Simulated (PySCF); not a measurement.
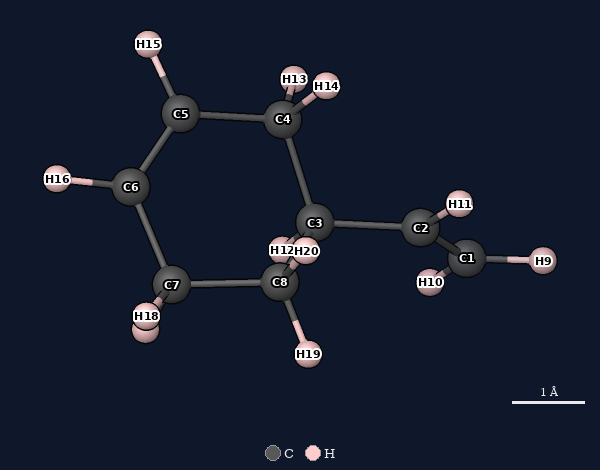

*The structure as given in the input (ball-and-stick view, seen at a tilt; atoms are numbered from 1 in the order of the input).*

Bond lengths as drawn: C–C 1.32 to 1.53 Å and C–H 1.08 to 1.10 Å.

**C8H12: spin–spin coupling calculation**

The run: spin–spin coupling calculation of C8H12 (vinylcyclohexene). Method and program: LC-wPBE/def2-SVP indirect spin-spin coupling, non-relativistic, gas phase (PySCF 2.14.0).

The geometry comes from this level: GFN2-xTB. Figures and captions count atoms from 1; the log counts them from 0 in places.

**Log**
```
coarse grid: 16128 points
cycle   1  E = -311.5239571303  dE =  1.577e+00  |g| = 2.744e-01  |ddm| = 4.564e+00
cycle   2  E = -311.5508290922  dE = -2.687e-02  |g| = 9.984e-02  |ddm| = 5.182e-01
cycle   3  E = -311.5533495213  dE = -2.520e-03  |g| = 4.433e-02  |ddm| = 1.720e-01
cycle   4  E = -311.5538879479  dE = -5.384e-04  |g| = 1.135e-02  |ddm| = 6.383e-02
cycle   5  E = -311.5539199468  dE = -3.200e-05  |g| = 2.256e-03  |ddm| = 1.413e-02
cycle   6  E = -311.5539217846  dE = -1.838e-06  |g| = 5.548e-04  |ddm| = 4.866e-03
final grid: 154128 points
cycle   7  E = -311.6134522501  dE = -3.657e-05  |g| = 4.172e-03  |ddm| = 2.715e-02
cycle   8  E = -311.6134550679  dE = -2.818e-06  |g| = 2.845e-03  |ddm| = 9.409e-03
cycle   9  E = -311.6134571511  dE = -2.083e-06  |g| = 2.884e-04  |ddm| = 3.244e-03
cycle  10  E = -311.6134571678  dE = -1.672e-08  |g| = 1.579e-04  |ddm| = 6.776e-04
cycle  11  E = -311.6134571596  dE =  8.181e-09  |g| = 2.921e-05  |ddm| = 2.262e-04
cycle  12  E = -311.6134571599  dE = -2.417e-10  |g| = 9.787e-06  |ddm| = 5.494e-05
```

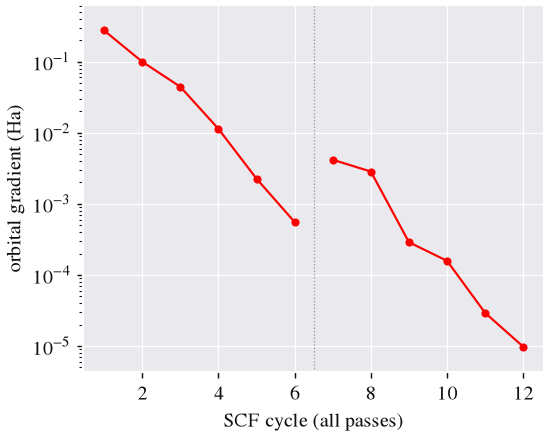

*Convergence of the self-consistent field: orbital gradient against the SCF cycle. The dotted line marks the change from a coarse to the final integration grid.*

The first 6 cycles use a coarse grid, the final grid takes over at cycle 7, and the field converges after 12 cycles in all.

```
converged SCF energy = -311.6134571599

Indirect spin-spin couplings (Hz)
  i      j    bonds     total        FC       PSO       DSO        SD
  0 C    1 C    1    187.519   196.769    -9.406     0.156         -
  0 C    2 C    2     -0.913    -0.598    -0.296    -0.018         -
  0 C    3 C    3      8.276     8.219     0.095    -0.038         -
  0 C    4 C    4      0.916     0.933     0.034    -0.051         -
  0 C    6 C    4      0.757     0.770     0.033    -0.046         -
  0 C    7 C    3      8.289     8.204     0.126    -0.041         -
  0 C    8 H    1    207.587   206.920     0.044     0.622         -
  0 C    9 H    1    201.012   200.326     0.020     0.666         -
  0 C   10 H    2     -6.570    -4.749    -1.309    -0.512         -
  0 C   11 H    3      5.880     6.146    -0.355     0.089         -
  0 C   12 H    4     -0.495    -0.495     0.025    -0.025         -
  0 C   13 H    4     -0.247    -0.215     0.176    -0.208         -
  0 C   14 H    5      0.374     0.436     0.162    -0.224         -
  0 C   17 H    5      0.287     0.351     0.169    -0.233         -
  0 C   18 H    4     -0.399    -0.421     0.041    -0.020         -
  0 C   19 H    4     -0.473    -0.421     0.204    -0.257         -
  1 C    2 C    1     93.945    94.795    -1.122     0.272         -
  1 C    3 C    2     -7.193    -7.109    -0.135     0.052         -
  1 C    4 C    3      6.481     6.515     0.011    -0.045         -
  1 C    5 C    4     -0.858    -0.821     0.013    -0.050         -
  1 C    6 C    3      6.419     6.456     0.008    -0.045         -
  1 C    7 C    2     -7.225    -7.141    -0.135     0.051         -
  1 C    8 H    2     -7.056    -5.130    -1.407    -0.519         -
  1 C    9 H    2     -9.183    -7.162    -1.539    -0.482         -
  1 C   10 H    1    198.189   197.502    -0.273     0.959         -
  1 C   11 H    2     -7.400    -7.106    -0.282    -0.012         -
  1 C   12 H    3      1.050     0.964     0.006     0.081         -
  1 C   13 H    3      4.037     3.967    -0.155     0.225         -
  1 C   15 H    5      0.382     0.476     0.196    -0.290         -
  1 C   16 H    4     -0.483    -0.434     0.116    -0.165         -
  1 C   18 H    3      2.786     2.640    -0.042     0.188         -
  1 C   19 H    3      1.979     1.980    -0.121     0.120         -
  2 C    3 C    1     74.261    74.188    -0.202     0.276         -
  2 C    4 C    2     -3.875    -3.832    -0.092     0.050         -
  2 C    5 C    3      8.966     9.049    -0.120     0.037         -
  2 C    6 C    2     -3.507    -3.476    -0.086     0.056         -
  2 C    7 C    1     71.023    70.978    -0.231     0.276         -
  2 C    8 H    3     12.726    12.936     0.199    -0.410         -
  2 C    9 H    3      9.021     9.115    -0.191     0.097         -
  2 C   10 H    2     -0.058     0.040    -0.025    -0.074         -
  2 C   11 H    1    155.701   154.055     0.377     1.270         -
  2 C   12 H    2     -6.092    -6.162     0.038     0.033         -
  2 C   13 H    2     -7.693    -7.814     0.074     0.047         -
  2 C   14 H    3      6.421     6.559     0.222    -0.360         -
  2 C   15 H    4     -0.918    -0.789     0.205    -0.334         -
  2 C   16 H    3      1.496     1.421    -0.018     0.093         -
  2 C   17 H    3      7.964     8.085     0.235    -0.357         -
  2 C   18 H    2     -6.242    -6.315     0.046     0.027         -
  2 C   19 H    2     -7.184    -7.284     0.035     0.065         -
  3 C    4 C    1     92.823    93.464    -0.887     0.246         -
  3 C    5 C    2     -4.723    -4.397    -0.314    -0.012         -
  3 C    6 C    3      5.845     5.907    -0.070     0.008         -
  3 C    7 C    2     -5.922    -5.891    -0.079     0.048         -
  3 C    8 H    4     -2.471    -2.415     0.178    -0.234         -
  3 C    9 H    4     -2.556    -2.534     0.078    -0.100         -
  3 C   10 H    3      3.652     3.596    -0.017     0.074         -
  3 C   11 H    2     -6.574    -6.647     0.031     0.042         -
  3 C   12 H    1    160.135   158.539     0.623     0.974         -
  3 C   13 H    1    149.030   147.375     0.640     1.015         -
  3 C   14 H    2      1.407     1.524     0.068    -0.185         -
  3 C   15 H    3     10.098    10.351     0.200    -0.452         -
  3 C   16 H    4     -2.870    -2.814     0.127    -0.183         -
  3 C   17 H    4     -2.074    -1.953     0.197    -0.317         -
  3 C   18 H    3      7.188     7.306     0.278    -0.395         -
  3 C   19 H    3      3.144     3.021    -0.050     0.174         -
  4 C    5 C    1    184.160   193.347    -9.395     0.208         -
  4 C    6 C    2     -4.306    -3.981    -0.310    -0.015         -
  4 C    7 C    3      8.691     8.782    -0.118     0.027         -
  4 C    8 H    5     -0.154    -0.077     0.146    -0.223         -
  4 C    9 H    5     -0.302    -0.259     0.084    -0.127         -
  4 C   11 H    3      0.899     0.896    -0.051     0.054         -
  4 C   12 H    2    -12.327   -12.265    -0.015    -0.046         -
  4 C   13 H    2    -15.764   -15.805     0.054    -0.012         -
  4 C   14 H    1    213.136   212.327    -0.110     0.919         -
  4 C   15 H    2     -5.808    -4.005    -1.376    -0.427         -
  4 C   16 H    3     10.710    10.897     0.082    -0.270         -
  4 C   17 H    3      8.512     8.726     0.196    -0.411         -
  4 C   18 H    4     -0.617    -0.409     0.179    -0.387         -
  4 C   19 H    4     -0.685    -0.648    -0.088     0.051         -
  5 C    6 C    1     92.593    93.223    -0.868     0.238         -
  5 C    7 C    2     -5.164    -5.103    -0.096     0.035         -
  5 C   11 H    4     -0.659    -0.624    -0.104     0.069         -
  5 C   12 H    3      8.499     8.708     0.186    -0.394         -
  5 C   13 H    3     10.787    10.972     0.082    -0.266         -
  5 C   14 H    2     -6.117    -4.320    -1.370    -0.427         -
  5 C   15 H    1    212.897   212.104    -0.119     0.912         -
  5 C   16 H    2    -15.695   -15.741     0.083    -0.037         -
  5 C   17 H    2    -12.399   -12.318    -0.010    -0.071         -
  5 C   18 H    3      8.505     8.684     0.219    -0.399         -
  5 C   19 H    3      1.223     1.224    -0.028     0.027         -
  6 C    7 C    1     74.290    74.173    -0.122     0.238         -
  6 C    8 H    5     -0.197    -0.132     0.155    -0.220         -
  6 C    9 H    5     -0.277    -0.256     0.071    -0.092         -
  6 C   11 H    3      2.817     2.686    -0.061     0.192         -
  6 C   12 H    4     -1.918    -1.802     0.198    -0.314         -
  6 C   13 H    4     -2.802    -2.744     0.138    -0.196         -
  6 C   14 H    3     10.260    10.517     0.209    -0.465         -
  6 C   15 H    2      1.606     1.737     0.083    -0.214         -
  6 C   16 H    1    148.606   146.957     0.705     0.945         -
  6 C   17 H    1    159.050   157.422     0.717     0.910         -
  6 C   18 H    2     -6.157    -6.207     0.126    -0.076         -
  6 C   19 H    2     -6.973    -7.043     0.106    -0.036         -
  7 C    8 H    4     -2.354    -2.298     0.179    -0.235         -
  7 C    9 H    4     -2.480    -2.453     0.087    -0.114         -
  7 C   10 H    3      3.736     3.661    -0.020     0.095         -
  7 C   11 H    2     -6.720    -6.808     0.044     0.044         -
  7 C   12 H    3      6.897     7.023     0.268    -0.394         -
  7 C   13 H    3      1.324     1.270     0.012     0.042         -
  7 C   14 H    4     -0.998    -0.858     0.228    -0.368         -
  7 C   15 H    3      5.906     6.057     0.252    -0.403         -
  7 C   16 H    2     -7.686    -7.747     0.111    -0.051         -
  7 C   17 H    2     -6.079    -6.138     0.137    -0.078         -
  7 C   18 H    1    161.524   159.976     0.566     0.982         -
  7 C   19 H    1    148.966   147.371     0.556     1.040         -
  8 H    9 H    2     -4.760    -3.942     2.627    -3.445         -
  8 H   10 H    3      8.886     9.402     0.089    -0.606         -
  8 H   11 H    4     -0.836    -0.236     0.922    -1.522         -
  8 H   13 H    5     -0.209     0.025     0.483    -0.717         -
  8 H   14 H    6     -0.288    -0.028     0.596    -0.856         -
  8 H   15 H    7     -0.287    -0.004     0.613    -0.896         -
  8 H   16 H    6     -0.237     0.001     0.503    -0.741         -
  8 H   17 H    6     -0.326    -0.064     0.607    -0.870         -
  8 H   19 H    5     -0.181     0.090     0.572    -0.843         -
  9 H   10 H    3     11.323    12.915     1.638    -3.230         -
  9 H   13 H    5     -0.345    -0.011     0.705    -1.039         -
  9 H   14 H    6     -0.281    -0.077     0.477    -0.681         -
  9 H   15 H    7     -0.228    -0.006     0.480    -0.702         -
  9 H   17 H    6     -0.315    -0.091     0.542    -0.766         -
  9 H   19 H    5     -0.276     0.091     0.784    -1.151         -
 10 H   11 H    3      6.000     6.938     1.715    -2.653         -
 10 H   12 H    4     -0.441    -0.258     0.486    -0.669         -
 10 H   13 H    4      0.229    -0.340    -1.092     1.662         -
 10 H   14 H    5     -0.174     0.071     0.680    -0.925         -
 10 H   15 H    6     -0.337    -0.008     0.737    -1.066         -
 10 H   16 H    5     -0.285     0.029     0.808    -1.121         -
 10 H   17 H    5     -0.170     0.039     0.614    -0.823         -
 10 H   18 H    4     -0.260    -0.250     0.104    -0.113         -
 10 H   19 H    4      0.163    -0.309    -0.919     1.391         -
 11 H   12 H    3      3.263     3.089    -0.193     0.367         -
 11 H   13 H    3      7.102     7.898     1.691    -2.487         -
 11 H   14 H    4     -0.872    -0.474     0.796    -1.195         -
 11 H   15 H    5     -0.245     0.138     0.687    -1.070         -
 11 H   17 H    4     -0.609    -0.170     1.042    -1.481         -
 11 H   18 H    3      1.424     1.433     0.159    -0.168         -
 11 H   19 H    3      7.933     8.748     1.716    -2.531         -
 12 H   13 H    2    -17.692   -17.444     1.534    -1.782         -
 12 H   14 H    3      4.921     4.872     0.151    -0.102         -
 12 H   15 H    4     -2.769    -2.213     1.068    -1.624         -
 12 H   16 H    5      2.621     2.940     0.670    -0.989         -
 12 H   17 H    5      0.399     0.928     1.158    -1.687         -
 12 H   18 H    4      0.251     0.756     1.268    -1.774         -
 12 H   19 H    4     -0.627    -0.167     1.118    -1.578         -
 13 H   14 H    3      3.047     3.255     0.566    -0.775         -
 13 H   15 H    4     -4.553    -3.994     1.022    -1.582         -
 13 H   16 H    5      4.827     5.315     1.080    -1.568         -
 13 H   17 H    5      2.421     2.752     0.699    -1.030         -
 13 H   18 H    4     -0.899    -0.488     0.980    -1.391         -
 14 H   15 H    3      8.649     9.094     0.014    -0.460         -
 14 H   16 H    4     -4.600    -4.028     1.045    -1.617         -
 14 H   17 H    4     -2.670    -2.100     1.097    -1.667         -
 14 H   18 H    5     -0.329     0.252     1.198    -1.779         -
 14 H   19 H    5     -0.244     0.158     0.726    -1.128         -
 15 H   16 H    3      2.942     3.191     0.652    -0.901         -
 15 H   17 H    3      5.012     4.985     0.198    -0.171         -
 15 H   19 H    4     -0.887    -0.463     0.836    -1.260         -
 16 H   17 H    2    -17.586   -17.256     1.685    -2.015         -
 16 H   18 H    3      3.546     3.466    -0.010     0.090         -
 16 H   19 H    3      7.990     8.826     1.754    -2.590         -
 17 H   18 H    3      1.232     1.389     0.363    -0.520         -
 17 H   19 H    3      3.119     3.053    -0.040     0.105         -
 18 H   19 H    2    -13.360   -13.041     1.511    -1.830         -
```

This output came from the following input.

**Input file**
```
{"job": {"kind": "j", "xc": "LC-wPBE", "basis": "def2-SVP"}, "charge": 0, "multiplicity": 1}
C      3.025222     0.210505    -0.474155
C      1.943300    -0.362215     0.018295
C      0.546057     0.134335    -0.184522
C     -0.090041     0.510975     1.159281
C     -1.564422     0.739378     1.031980
C     -2.279039     0.357056    -0.012726
C     -1.694096    -0.359692    -1.190479
C     -0.320239    -0.934670    -0.859144
H      4.012115    -0.184120    -0.300807
H      2.970785     1.103777    -1.075059
H      2.027722    -1.259620     0.618903
H      0.566336     1.021480    -0.825808
H      0.389203     1.410563     1.555120
H      0.085976    -0.289584     1.886723
H     -2.035912     1.242380     1.865528
H     -3.339879     0.562445    -0.057105
H     -1.612106     0.340985    -2.028762
H     -2.369718    -1.158828    -1.506889
H      0.167947    -1.291807    -1.768503
H     -0.434359    -1.782664    -0.180362
```

The first line tells a small driver script what to run in PySCF; the rest is the geometry in Å.

Launch command:
```bash
OMP_NUM_THREADS=1 python <driver script> task.json out
```

**Summary**

| quantity | value |
| --- | --- |
| outcome | converged |
| total energy | −311.613457 hartree |
| HOMO | −9.65 eV |
| LUMO | 3.06 eV |
| dipole moment | 0.21 D |
| hardware | 1 CPU thread, shared host |
| wall time | 50 s |
| peak memory | 1 GiB |

**Remarks**

Settings chosen away from the usual ones: LC-wPBE/def2-SVP.

Hardware: one thread of Arm Neoverse V1. The machine was shared with other jobs.
